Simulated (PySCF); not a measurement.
## Electronic structure of BrF3Si (Bromotrifluorosilane) in real space

```xyz
5

F    -0.6818   -1.1273   -0.9168
Si   -0.0442    0.0504   -0.0534
F    -0.3621    1.4306   -0.7836
F    -0.7604    0.0685    1.3701
Br    2.0917   -0.2301    0.1616
```

Geometry: PBE0-D3(BJ)/def2-SVP.

All numbers below come from PySCF, B3LYP/def2-SVPD, SCF density, gas phase.

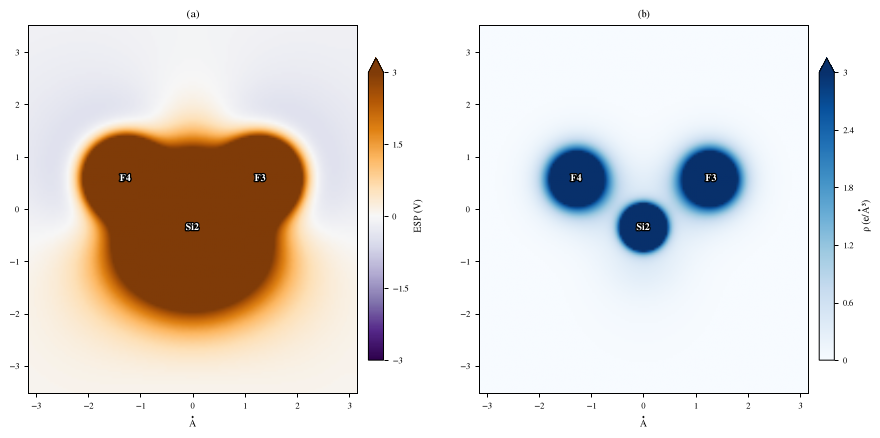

Figure 1. (a) electrostatic potential; (b) electron density on the plane of atoms F3, Si2 and F4.

### Interpret the plot.

- Atoms in the plane: Si and F.
- Si–F (1.59 Å): ρ is about 1.1 e/Å³ halfway.
- In this plane, outside the dense part of the molecule, the potential is most negative (−0.4 V) near F3 and F4.

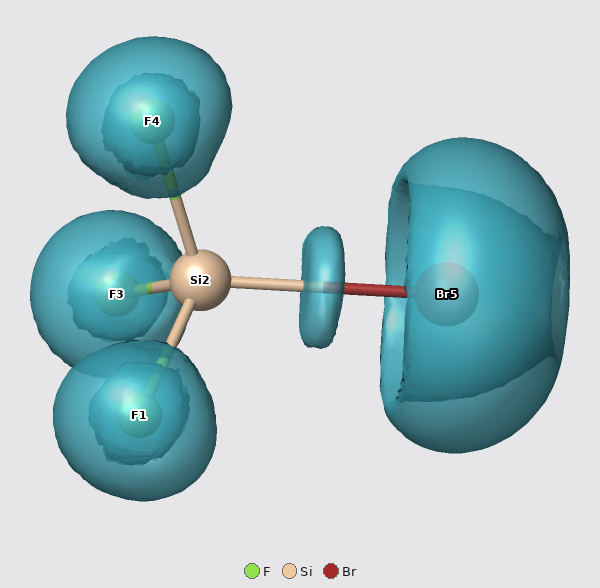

Figure 2. Isosurface of the ELF at 0.8 (cyan), seen at an oblique angle. Core shells and regions of very low density are left out.

### Where are the electrons localised?

At this value the surface marks out one region between bonded Br–Si atoms (shared pairs), one ring or bowl of non-bonding electrons around Br and three regions wrapped around F (its lone pairs, merged into a ring or cap). Profiles from the grid: Si–F (1.59 Å): the ELF peaks at about 0.85 in the valence shell of F, 0.6 Å from its nucleus, and is about 0.45 at the midpoint. Si–Br (2.16 Å): the ELF peaks at about 0.90 between the atoms (a shared but strongly polarised pair).

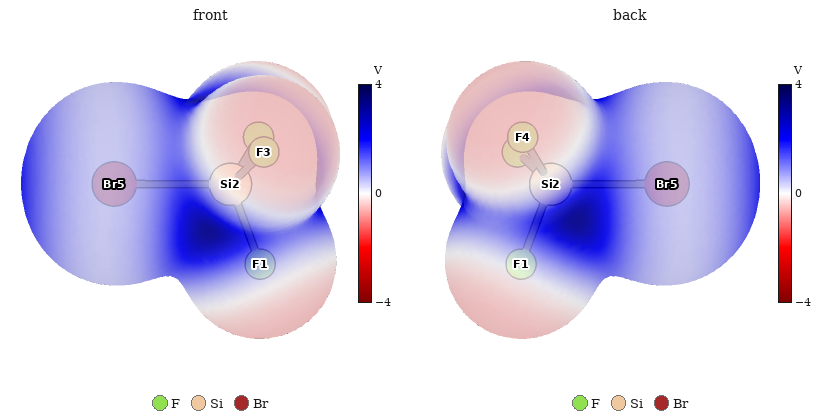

Figure 3. The electrostatic potential painted on the density surface at 0.004 e/bohr³, seen from the front and from behind; the colour scale runs from red (negative) to blue (positive).

### Which sites attract a positive test charge, and which a negative one?

A positive charge is drawn to the negative regions and a negative charge to the positive ones. The most negative region (about −0.4 V, or −9 kcal/mol for a unit charge) lies over F1, F3 and F4, the most positive (about +3.2 V, or +74 kcal/mol for a unit charge) over Si2. Br5 shows a σ-hole: about +1.7 V, or +39 kcal/mol for a unit charge at the tip opposite its bond, against about +0.4 V, or +9 kcal/mol for a unit charge on its flanks.

### How polar is the molecule by this calculation?

Its dipole moment is 1.14 D.

The TDDFT B3LYP/def2-SVPD run behind this (5 atoms in its input) took 17 s on one thread (processor not recorded).
